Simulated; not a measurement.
# Electron scattering at the Σ5 (210) boundary in fcc Al with Zr (substitutional)

Wanted: what the Σ5 (210) boundary in fcc Al with Zr (substitutional) costs an interconnect.

Main program and level: unnamed code; plane-wave DFT, PBE, PAW files; relaxation of a bicrystal slab with its lowest layers held; PAW set soft_1, in the first sound run; inputs show where later runs differ.

## Step 1: Starting point

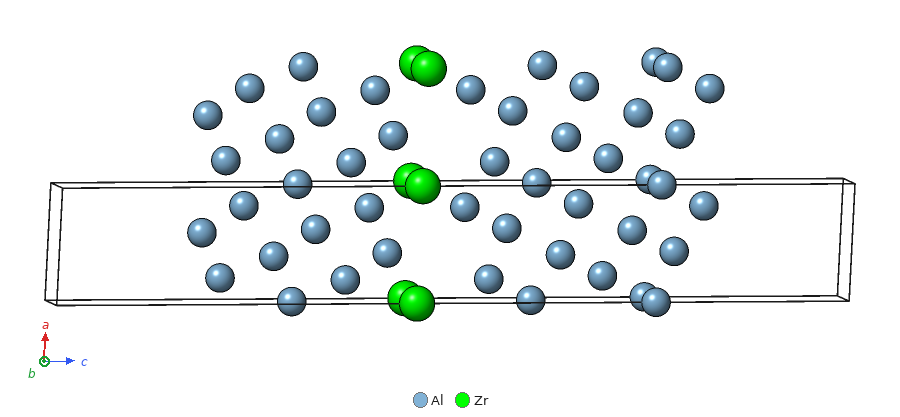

The cell as given, from the side, with the c axis across the page (aluminium light blue, zirconium green). 2×1×1 cells are drawn. Some periodic images of atoms are drawn too.

The cell holds 21 atoms: 20 Al and 1 Zr. Cell: a = 4.958 Å, b = 4.048 Å, c = 30.008 Å, α = 90.0°, β = 90.0°, γ = 65.9°. It derives from Al. built on the (2 1 0) plane; 2 overlapping atoms removed and the grains opened by 0 Å. Vacuum lies along c.

## Step 2: Relaxing the bicrystal

The boundary is built by mirroring the lower grain in the boundary plane and removing any atoms that overlap; then the Zr is put in at the boundary. A thin bicrystal slab is relaxed first, with the lowest layers held and the upper grain free to shift and open.

Input file input.yaml:

```yaml
crystal:
  lattice:
    - [4.957730497, 0.0, 0.0]
    - [1.6525768323, 3.6952741352, 0.0]
    - [0.0, 0.0, 30.0082257911]
  atoms:
    - { symbol: Al, position: [0.6, 0.7000000001, 0.1666209804] }
    - { symbol: Al, position: [0.2, 0.4000000001, 0.1967844967] }
    - { symbol: Al, position: [0.8, 0.1000000001, 0.226948013] }
    - { symbol: Al, position: [0.4, 0.8000000001, 0.2571115294] }
    - { symbol: Al, position: [1.0, 0.5000000001, 0.2872750457] }
    - { symbol: Al, position: [0.6, 0.2, 0.3174385621] }
    - { symbol: Al, position: [0.2, 0.9, 0.3476020784] }
    - { symbol: Al, position: [0.8, 0.6, 0.3777655948] }
    - { symbol: Al, position: [0.4, 0.3, 0.4079291111] }
    - { symbol: Zr, position: [0.0, 0.0, 0.4380926274] }
    - { symbol: Al, position: [0.8, 0.6, 0.4984196601] }
    - { symbol: Al, position: [0.2, 0.9, 0.5285831765] }
    - { symbol: Al, position: [0.6, 0.2, 0.5587466928] }
    - { symbol: Al, position: [1.0, 0.5000000001, 0.5889102092] }
    - { symbol: Al, position: [0.4, 0.8000000001, 0.6190737255] }
    - { symbol: Al, position: [0.8, 0.1000000001, 0.6492372419] }
    - { symbol: Al, position: [0.2, 0.4000000001, 0.6794007582] }
    - { symbol: Al, position: [0.6, 0.7000000001, 0.7095642745] }
    - { symbol: Al, position: [1.0, 1.0e-10, 0.7397277909] }
    - { symbol: Al, position: [0.4, 0.3000000001, 0.7698913072] }
    - { symbol: Al, position: [0.8, 0.6000000001, 0.8000548236] }
kpoints:
  mp_grid: { grid: [6, 6, 1] }
hamiltonian:
  xc: pbe
  pseudopotentials: { kind: paw, paw: { folder: soft_1 } }
scf:
  occupations: { method: fermi_dirac, width: 0.1 }
relax:
  f_tol: 0.03
  max_steps: 80
  constraints: [{ sites: [0, 1, 2, 3] }]
```

Launch:

```console
$ dft run input.yaml --threads 4 --pin off --max-ram 15360MiB --backend cpu --events-out ev --progress --plain --runs-dir out
```

Numbers of over 12 decimals in the logs are rounded to 6 here.

Output:

```text
Engine: dft, aarch64-unknown-linux-gnu
Pseudopotentials: kind: paw
Pseudopotential: Al, paw, valence charge 3, recommended cutoff 420 eV (normal), soft_1/Al.paw
Pseudopotential: Zr, paw, valence charge 12, recommended cutoff 420 eV (normal), soft_1/Zr.paw
Functional definition: PBE
  parameter kappa = 0.804
  parameter beta = 0.066725
  exchange = pbe_x(kappa = kappa, mu = beta*pi^2/3)
  correlation = pbe_c(beta = beta)
Crystal: 21 atoms, lattice volume = 549.756 Å³
Basis set: ecut = 420 eV, 10749 PW (Γ), exchange–correlation on 72×60×432 points (8 copies of the dense FFT grid, shifted against one another)
Bands: 57, of which v1, the nominal top of the filled ones, is band 36 counted from 1 (35 counted from 0)
Symmetry: 2 space group operations
Space group: Cm (ITA 8), of the structure as read, at distance tolerance 8.2e-5 Å
k-points: 13 of 36 (time reversal used)
Non-local potential: Al, projectors of the file, l = 0: 2, l = 1: 2, l = 2: 1
Non-local potential: Zr, projectors of the file, l = 0: 3, l = 1: 2, l = 2: 2, l = 3: 1
PAW form: soft (Blöchl's): semilocal exchange-correlation on the pseudo side does not see the compensation charge
PAW one-centre angular grid: Al, 110 points (default); XC on 64 Gauss nodes
PAW one-centre angular grid: Zr, 590 points (default); XC on 64 Gauss nodes
Initial density: superposition of atomic densities (neutral atoms: chi_scale 0, normalization atom)
Initial wavefunctions: pseudopotential atomic-orbital guess
Functional: x = pbe(κ = 0.804, μ = 0.219515), c = pbe(β = 0.066725)
SCF iter   1: F=—  HF=-14934.302778 eV  |F-HF|=—  |Δ(HF+E_count)|=         —  Δρ=2.39e-2  dr2=6.65e1  ethr=3.10e-3  ⟨swp⟩=9.3  Hψ=4308  notcnv=0  defer=10
preconditioner: auto → LDOS  [metal: Δε(μ)=0.044 eV  Ē_g=6.116 eV  σ=0.100 eV  W_gap=0.11  n_scr=80 (ndim 8)  ℏωp=12.7 eV  f_vac=0.235  D(μ)=10.26/eV (n_scr^D=66)  β→1.0]
SCF iter   2: F=—  HF=-14931.414656 eV  |F-HF|=—  |Δ(HF+E_count)|=    2.89e0  Δρ=8.27e-3  dr2=1.48e0  ethr=3.10e-3  ⟨swp⟩=5.4  Hψ=1965  notcnv=0  defer=19
SCF iter   3: F=—  HF=-14931.344136 eV  |F-HF|=—  |Δ(HF+E_count)|=   7.05e-2  Δρ=2.08e-3  dr2=8.23e-2  ethr=2.05e-3  ⟨swp⟩=4.5  Hψ=1508  notcnv=0  defer=17
SCF iter   4: F=—  HF=-14931.330149 eV  |F-HF|=—  |Δ(HF+E_count)|=   1.40e-2  Δρ=4.82e-4  dr2=2.10e-3  ethr=1.14e-4  ⟨swp⟩=2.5  Hψ=1415  notcnv=0  defer=18
SCF iter   5: F=—  HF=-14931.330514 eV  |F-HF|=—  |Δ(HF+E_count)|=   3.65e-4  Δρ=1.73e-4  dr2=3.84e-4  ethr=2.92e-6  ⟨swp⟩=2.5  Hψ=1328  notcnv=0  defer=15
SCF iter   6: F=-14931.330497 eV  HF=-14931.330507 eV  |F-HF|=9.30e-6  |Δ(HF+E_count)|=   7.37e-6  Δρ=4.31e-5  dr2=2.17e-5  ethr=3.12e-8  ⟨swp⟩=4.1  Hψ=3085  notcnv=0
SCF 1 converged in 6 iterations: F = -14931.330497 eV  dr2 = 2.17e-5
  greatest PAW one-centre occupation: 0.997 electrons in one spin orbital (limit 2), on the Zr atom at site 9 (counted from 0), in its partial waves of l = 0
relax step   1: F+E_penalty+E_count = -14931.33049722 eV  Δ(F+E_penalty+E_count) = +0.000e0 eV  max|allowed force component| = 3.286e-1 eV/Å  Δτ_max = 0.0000 Å  (6 SCF iters, dr2 threshold 2.25e-5 eV, accepted)
Initial density: handed on by an earlier stage of this run
Initial wavefunctions: those handed on with the density
iter 1 solved again at ethr=2.33e-3 eV; its pass at ethr=3.10e-3 eV (dr2=1.68e0 eV) is discarded
SCF iter   1: F=—  HF=-14931.554305 eV  |F-HF|=—  |Δ(HF+E_count)|=         —  Δρ=4.53e-3  dr2=1.17e0  ethr=2.33e-3  ⟨swp⟩=1.3  Hψ=2907  notcnv=0  defer=14
preconditioner: auto → LDOS  [metal: Δε(μ)=0.014 eV  Ē_g=6.008 eV  σ=0.100 eV  W_gap=0.04  n_scr=80 (ndim 8)  ℏωp=12.7 eV  f_vac=0.246  D(μ)=10.16/eV (n_scr^D=66)  β→1.0]
SCF iter   2: F=—  HF=-14931.502767 eV  |F-HF|=—  |Δ(HF+E_count)|=   5.15e-2  Δρ=1.44e-3  dr2=4.53e-2  ethr=1.62e-3  ⟨swp⟩=1.2  Hψ=774  notcnv=0  defer=14
SCF iter   3: F=—  HF=-14931.495151 eV  |F-HF|=—  |Δ(HF+E_count)|=   7.62e-3  Δρ=3.86e-4  dr2=3.07e-3  ethr=6.29e-5  ⟨swp⟩=2.1  Hψ=1207  notcnv=0  defer=14
SCF iter   4: F=—  HF=-14931.495035 eV  |F-HF|=—  |Δ(HF+E_count)|=   1.16e-4  Δρ=1.09e-4  dr2=1.88e-4  ethr=4.27e-6  ⟨swp⟩=1.9  Hψ=868  notcnv=0  defer=14
SCF iter   5: F=-14931.495046 eV  HF=-14931.495047 eV  |F-HF|=9.58e-7  |Δ(HF+E_count)|=   1.21e-5  Δρ=3.37e-5  dr2=5.91e-6  ethr=9.37e-9  ⟨swp⟩=4.4  Hψ=3267  notcnv=0
SCF 2 converged in 5 iterations: F = -14931.495046 eV  dr2 = 5.91e-6
  greatest PAW one-centre occupation: 0.996 electrons in one spin orbital (limit 2), on the Zr atom at site 9 (counted from 0), in its partial waves of l = 0
relax step   2: F+E_penalty+E_count = -14931.49504615 eV  Δ(F+E_penalty+E_count) = -1.645e-1 eV  max|allowed force component| = 3.085e-1 eV/Å  Δτ_max = 0.1936 Å  (5 SCF iters, dr2 threshold 6.75e-6 eV, accepted)
iter 1 solved again at ethr=3.38e-4 eV; its pass at ethr=3.10e-3 eV (dr2=2.43e-1 eV) is discarded
SCF iter   1: F=—  HF=-14931.632729 eV  |F-HF|=—  |Δ(HF+E_count)|=         —  Δρ=4.21e-3  dr2=2.58e-1  ethr=3.38e-4  ⟨swp⟩=2.2  Hψ=3448  notcnv=0  defer=15
preconditioner: auto → LDOS  [metal: Δε(μ)=0.019 eV  Ē_g=5.988 eV  σ=0.100 eV  W_gap=0.05  n_scr=80 (ndim 8)  ℏωp=12.7 eV  f_vac=0.246  D(μ)=9.80/eV (n_scr^D=58)  β→1.0]
SCF iter   2: F=—  HF=-14931.600712 eV  |F-HF|=—  |Δ(HF+E_count)|=   3.20e-2  Δρ=1.05e-3  dr2=1.55e-2  ethr=3.38e-4  ⟨swp⟩=2.2  Hψ=1060  notcnv=0  defer=15
SCF iter   3: F=—  HF=-14931.599284 eV  |F-HF|=—  |Δ(HF+E_count)|=   1.43e-3  Δρ=4.44e-4  dr2=2.57e-3  ethr=2.16e-5  ⟨swp⟩=2.1  Hψ=1196  notcnv=0  defer=15
SCF iter   4: F=—  HF=-14931.598716 eV  |F-HF|=—  |Δ(HF+E_count)|=   5.68e-4  Δρ=8.87e-5  dr2=9.37e-5  ethr=3.57e-6  ⟨swp⟩=2.0  Hψ=1200  notcnv=0  defer=15
SCF iter   5: F=—  HF=-14931.598705 eV  |F-HF|=—  |Δ(HF+E_count)|=   1.12e-5  Δρ=2.97e-5  dr2=9.87e-6  ethr=1.30e-7  ⟨swp⟩=2.0  Hψ=1227  notcnv=0  defer=15
SCF iter   6: F=-14931.598704 eV  HF=-14931.598704 eV  |F-HF|=3.47e-8  |Δ(HF+E_count)|=   8.14e-7  Δρ=5.16e-6  dr2=2.18e-7  ethr=8.26e-9  ⟨swp⟩=4.9  Hψ=2297  notcnv=0
SCF 3 converged in 6 iterations: F = -14931.598704 eV  dr2 = 2.18e-7
relax step   3: F+E_penalty+E_count = -14931.59870375 eV  Δ(F+E_penalty+E_count) = -1.037e-1 eV  max|allowed force component| = 2.661e-1 eV/Å  Δτ_max = 0.1952 Å  (6 SCF iters, dr2 threshold 5.95e-6 eV, accepted)
[... from here on, the SCF cycles and remarks between the steps are left out ...]
relax step   4: F+E_penalty+E_count = -14931.64868510 eV  Δ(F+E_penalty+E_count) = -4.998e-2 eV  max|allowed force component| = 1.635e-1 eV/Å  Δτ_max = 0.1940 Å  (5 SCF iters, dr2 threshold 5.27e-5 eV, accepted)
relax step   5: F+E_penalty+E_count = -14931.68237987 eV  Δ(F+E_penalty+E_count) = -3.369e-2 eV  max|allowed force component| = 6.447e-2 eV/Å  Δτ_max = 0.1948 Å  (5 SCF iters, dr2 threshold 1.01e-5 eV, accepted)
relax step   6: F+E_penalty+E_count = -14931.69792235 eV  Δ(F+E_penalty+E_count) = -1.554e-2 eV  max|allowed force component| = 1.171e-1 eV/Å  Δτ_max = 0.1860 Å  (7 SCF iters, accepted)
relax step   7: F+E_penalty+E_count = -14931.70517050 eV  Δ(F+E_penalty+E_count) = -7.248e-3 eV  max|allowed force component| = 7.022e-2 eV/Å  Δτ_max = 0.1434 Å  (5 SCF iters, dr2 threshold 2.13e-6 eV, accepted)
relax step   8: F+E_penalty+E_count = -14931.72043554 eV  Δ(F+E_penalty+E_count) = -1.527e-2 eV  max|allowed force component| = 1.431e-1 eV/Å  Δτ_max = 0.1950 Å  (6 SCF iters, dr2 threshold 1.77e-6 eV, accepted)
relax step   9: F+E_penalty+E_count = -14931.74266686 eV  Δ(F+E_penalty+E_count) = -2.223e-2 eV  max|allowed force component| = 1.017e-1 eV/Å  Δτ_max = 0.1923 Å  (5 SCF iters, dr2 threshold 7.37e-6 eV, accepted)
relax step  10: F+E_penalty+E_count = -14931.77613128 eV  Δ(F+E_penalty+E_count) = -3.346e-2 eV  max|allowed force component| = 1.444e-1 eV/Å  Δτ_max = 0.1933 Å  (5 SCF iters, dr2 threshold 5.22e-6 eV, accepted)
relax step  11: F+E_penalty+E_count = -14931.83345405 eV  Δ(F+E_penalty+E_count) = -5.732e-2 eV  max|allowed force component| = 2.454e-1 eV/Å  Δτ_max = 0.1918 Å  (5 SCF iters, dr2 threshold 1.05e-5 eV, accepted)
relax step  12: F+E_penalty+E_count = -14931.90890937 eV  Δ(F+E_penalty+E_count) = -7.546e-2 eV  max|allowed force component| = 3.620e-1 eV/Å  Δτ_max = 0.1966 Å  (5 SCF iters, dr2 threshold 6.02e-5 eV, accepted)
relax step  13: F+E_penalty+E_count = -14932.00143527 eV  Δ(F+E_penalty+E_count) = -9.253e-2 eV  max|allowed force component| = 4.492e-1 eV/Å  Δτ_max = 0.1940 Å  (5 SCF iters, dr2 threshold 1.00e-4 eV, accepted)
relax step  14: F+E_penalty+E_count = -14932.10111754 eV  Δ(F+E_penalty+E_count) = -9.968e-2 eV  max|allowed force component| = 4.712e-1 eV/Å  Δτ_max = 0.1947 Å  (5 SCF iters, dr2 threshold 1.00e-4 eV, accepted)
relax step  15: F+E_penalty+E_count = -14932.19793270 eV  Δ(F+E_penalty+E_count) = -9.682e-2 eV  max|allowed force component| = 3.969e-1 eV/Å  Δτ_max = 0.1950 Å  (5 SCF iters, dr2 threshold 1.00e-4 eV, accepted)
relax step  16: F+E_penalty+E_count = -14932.27636783 eV  Δ(F+E_penalty+E_count) = -7.844e-2 eV  max|allowed force component| = 2.690e-1 eV/Å  Δτ_max = 0.2000 Å  (4 SCF iters, dr2 threshold 1.00e-4 eV, accepted)
relax step  17: F+E_penalty+E_count = -14932.31221570 eV  Δ(F+E_penalty+E_count) = -3.585e-2 eV  max|allowed force component| = 1.021e-1 eV/Å  Δτ_max = 0.1949 Å  (5 SCF iters, dr2 threshold 3.32e-5 eV, accepted)
relax step  18: F+E_penalty+E_count = -14932.33820531 eV  Δ(F+E_penalty+E_count) = -2.599e-2 eV  max|allowed force component| = 4.855e-2 eV/Å  Δτ_max = 0.1831 Å  (6 SCF iters, dr2 threshold 1.50e-6 eV, accepted)
relax step  19: F+E_penalty+E_count = -14932.35247337 eV  Δ(F+E_penalty+E_count) = -1.427e-2 eV  max|allowed force component| = 4.984e-2 eV/Å  Δτ_max = 0.1950 Å  (6 SCF iters, accepted)
relax step  20: F+E_penalty+E_count = -14932.36028955 eV  Δ(F+E_penalty+E_count) = -7.816e-3 eV  max|allowed force component| = 3.966e-2 eV/Å  Δτ_max = 0.1767 Å  (6 SCF iters, accepted)
relax step  21: F+E_penalty+E_count = -14932.36384884 eV  Δ(F+E_penalty+E_count) = -3.559e-3 eV  max|allowed force component| = 1.428e-2 eV/Å  Δτ_max = 0.0990 Å  (6 SCF iters, dr2 threshold 9.96e-7 eV, accepted)
iter 1 solved again at ethr=4.31e-10 eV; its pass at ethr=3.10e-3 eV (dr2=3.10e-7 eV) is discarded
SCF iter   1: F=—  HF=-14932.363837 eV  |F-HF|=—  |Δ(HF+E_count)|=         —  Δρ=3.32e-6  dr2=3.11e-7  ethr=4.31e-10  ⟨swp⟩=1.4  Hψ=1829  notcnv=0  defer=22
preconditioner: auto → LDOS  [metal: Δε(μ)=0.017 eV  Ē_g=6.095 eV  σ=0.100 eV  W_gap=0.04  n_scr=80 (ndim 8)  ℏωp=12.7 eV  f_vac=0.257  D(μ)=9.30/eV (n_scr^D=50)  β→1.0]
SCF iter   2: F=-14932.363849 eV  HF=-14932.363849 eV  |F-HF|=6.34e-8  |Δ(HF+E_count)|=   1.24e-5  Δρ=2.44e-6  dr2=8.68e-8  ethr=1.39e-10  ⟨swp⟩=3.3  Hψ=2959  notcnv=0
SCF 22 converged in 2 iterations: F = -14932.363849 eV  dr2 = 8.68e-8
relax step  22: F+E_penalty+E_count = -14932.36384900 eV  Δ(F+E_penalty+E_count) = -1.558e-7 eV  max|allowed force component| = 1.421e-2 eV/Å  Δτ_max = 0.0000 Å  (2 SCF iters, accepted)
SCF converged after 2 iterations
Free energy (F): -14932.363849 eV
Harris-Foulkes:  -14932.363849 eV  (|F-HF|=6.34e-8)
Internal energy: -14932.057538 eV  (E = F + TS)
E sigma→0 (E₀):  -14932.210694 eV
Entropy (-TS):   -0.306311 eV (-14.586 meV/atom)
Fermi energy:    3.823388 eV
--- Per-component energies (eV) ---
  E_band       = -236.457054
  E_kinetic    = 754.023781
  E_local      = -19629.244274  (includes V_loc(G=0)·N_el)
  E_nonlocal   = 277.880149
  E_hartree    = 9640.653013
  E_xc         = -900.616718
  E_vxc        = -755.628770  (∫ρ·V_xc dr)
  E_paw        = -12352.427942  (= ΣΔE_a)
  E_vpaw       = -164.800043  (= ΣTr[D̂ρ^β])
  E_aug_tail   = -0.000067  (compensation charges beyond the density's cutoff)
  E_ewald      = 7277.674519
  E_smearing   = -0.306311  (= −TS)
  E_closure    = -0.000000  (closes the sum)
  Σ components = -14932.363849   (vs F -14932.363849, Δ=0.00e0)
--- Forces (eV/Å), atoms counted from 1 ---
  atom   1  Al    -0.07985505     0.03571226     0.25021059
  atom   2  Al     0.00380141    -0.00170004    -0.17921054
  atom   3  Al     0.01802723    -0.00806202     0.00167937
  atom   4  Al     0.07243434    -0.03239362    -0.08817397
  atom   5  Al     0.00455297    -0.00203615    -0.00657412
  atom   6  Al    -0.00232954     0.00104180     0.00647130
  atom   7  Al     0.00008272    -0.00003699     0.00141885
  atom   8  Al    -0.00175123     0.00078317     0.00544929
  atom   9  Al    -0.00254856     0.00113975     0.00273743
  atom  10  Zr    -0.01090453     0.00487665    -0.01420981
  atom  11  Al    -0.00378245     0.00169156     0.00646833
  atom  12  Al    -0.00861956     0.00385478    -0.00649229
  atom  13  Al     0.00676528    -0.00302553     0.00841355
  atom  14  Al    -0.00345997     0.00154734     0.00151184
  atom  15  Al     0.00787998    -0.00352404    -0.00246331
  atom  16  Al     0.00176049    -0.00078731     0.00290650
  atom  17  Al     0.00357933    -0.00160073    -0.00225543
  atom  18  Al    -0.00440295     0.00196906    -0.00125760
  atom  19  Al     0.00132990    -0.00059475     0.00609680
  atom  20  Al    -0.00209185     0.00093550     0.00395841
  atom  21  Al    -0.00048546     0.00021711     0.00335793
  max |Σ_I F_I| component: 4.31e-5 eV/Å
--- Relaxed structure (22 steps of the walk, 22 accepted, 0 SCFs on fresh bases) ---
  F+E_penalty+E_count = -14932.36384900 eV   max|allowed force component| = 1.421e-2 eV/Å
  atoms:
    - { symbol: Al, position: [0.600000, 0.700000, 0.166621] }
    - { symbol: Al, position: [0.200000, 0.4, 0.1967844967] }
    - { symbol: Al, position: [0.800000, 0.100000, 0.226948] }
    - { symbol: Al, position: [0.400000, 0.800000, 0.2571115294] }
    - { symbol: Al, position: [1.014479, 0.492761, 0.287554] }
    - { symbol: Al, position: [0.625214, 0.187393, 0.317384] }
    - { symbol: Al, position: [0.239717, 0.880141, 0.347211] }
    - { symbol: Al, position: [0.835044, 0.582478, 0.377910] }
    - { symbol: Al, position: [0.447939, 0.276031, 0.409711] }
    - { symbol: Zr, position: [0.043682, -0.021841, 0.440228] }
    - { symbol: Al, position: [0.633798, 0.683101, 0.471271] }
    - { symbol: Al, position: [-0.165471, 1.082735, 0.529066] }
    - { symbol: Al, position: [0.249116, 0.375442, 0.504597] }
    - { symbol: Al, position: [0.544768, 0.727616, 0.576175] }
    - { symbol: Al, position: [-0.023973, 1.011986, 0.612377] }
    - { symbol: Al, position: [0.366444, 0.316778, 0.638587] }
    - { symbol: Al, position: [-0.241152, 0.620576, 0.668475] }
    - { symbol: Al, position: [0.150212, 0.924894, 0.700304] }
    - { symbol: Al, position: [0.546713, 0.226643, 0.729095] }
    - { symbol: Al, position: [-0.062589, 0.531294, 0.762393] }
    - { symbol: Al, position: [0.337869, 0.831066, 0.786509] }
```

Elapsed: 4.9 min, on 4 threads of Arm Neoverse N1, shared host; peak memory 1.1 GiB; 19 min of CPU time.

Relaxation path:

```
step  energy less that of the first step (eV)  largest force component (eV/Å)
   1                                   0.0000                          0.3286
   2                                  -0.1645                          0.3085
   3                                  -0.2682                          0.2661
   4                                  -0.3182                          0.1635
   5                                  -0.3519                          0.0645
   6                                  -0.3674                          0.1171
   7                                  -0.3747                          0.0702
   8                                  -0.3899                          0.1431
   9                                  -0.4122                          0.1017
  10                                  -0.4456                          0.1444
  11                                  -0.5030                          0.2454
  12                                  -0.5784                          0.3620
  13                                  -0.6709                          0.4492
  14                                  -0.7706                          0.4712
  15                                  -0.8674                          0.3969
  16                                  -0.9459                          0.2690
  17                                  -0.9817                          0.1021
  18                                  -1.0077                          0.0485
  19                                  -1.0220                          0.0498
  20                                  -1.0298                          0.0397
  21                                  -1.0334                          0.0143
  22                                  -1.0334                          0.0142
```

Forces are held to the 2 operations that the run works with; a distortion that breaks them can't arise in this run.

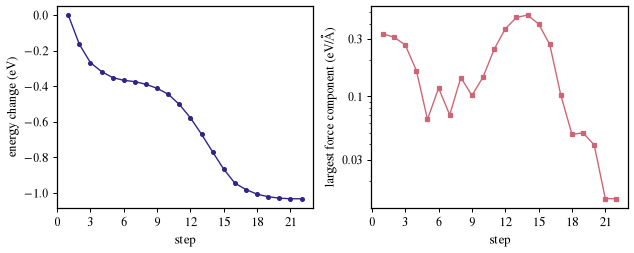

Energy and largest force along the relaxation.

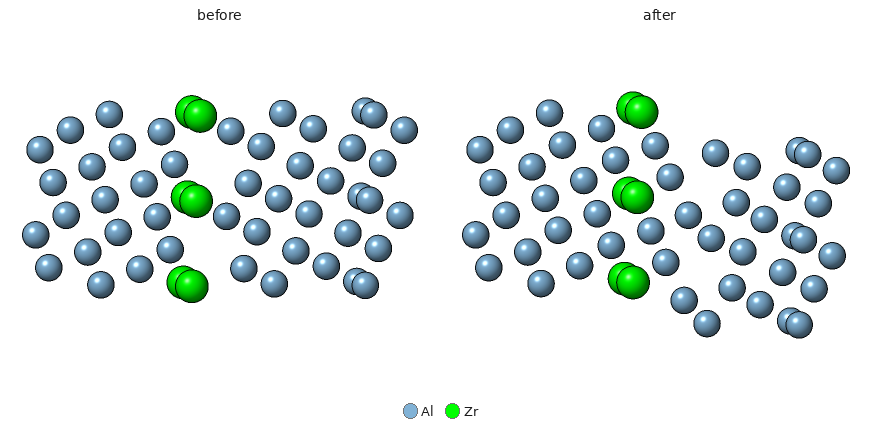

The structure before and after the relaxation, drawn at the same scale.

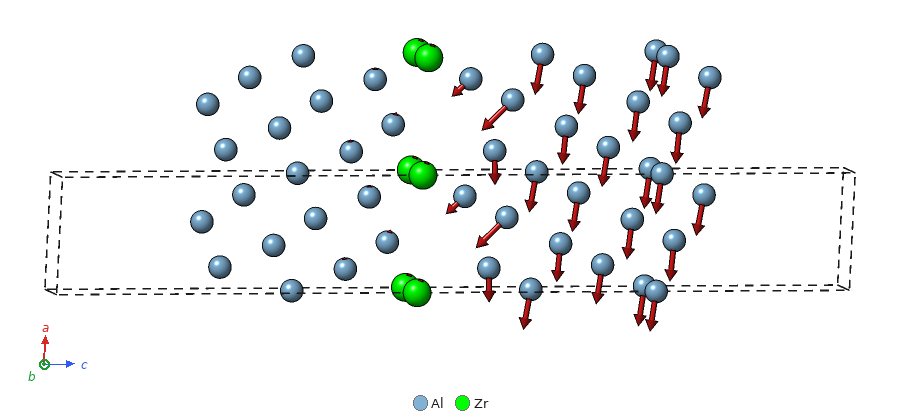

Displacements in the relaxation, scaled; the longest in the cell stands for 2.27 Å. 2×1×1 cells are drawn. Some periodic images of atoms are drawn too.

The atoms that moved most (Å):

| atom | dx | dy | dz | length |
| --- | --- | --- | --- | --- |
| Al13 | -1.450 | 0.648 | -1.625 | 2.272 |
| Al21 | -1.909 | 0.854 | -0.406 | 2.131 |
| Al20 | -1.911 | 0.855 | -0.225 | 2.106 |
| Al14 | -1.881 | 0.841 | -0.382 | 2.095 |
| Al19 | -1.873 | 0.838 | -0.319 | 2.076 |
| Al18 | -1.858 | 0.831 | -0.278 | 2.055 |
| Al17 | -1.823 | 0.815 | -0.328 | 2.023 |
| Al16 | -1.791 | 0.801 | -0.320 | 1.988 |

This step gave:

* free energy: -14932.3638 eV
* energy at zero smearing: -14932.2107 eV
* Fermi energy: 3.823 eV

The largest force component on a free atom ends at 0.014 eV/Å, under the tolerance of 0.03, after 22 steps.

[end of part 1 of 2]

[Logs are printed without paths, hosts, clocks, repeated set-up lines and the standing remarks that a program may print on its own settings, such as how far it seeks lower states.]

[Hosts, paths, dates, database ids (printed as entryN), source tags and the programs' standing remarks are cut or masked in the printed files.]
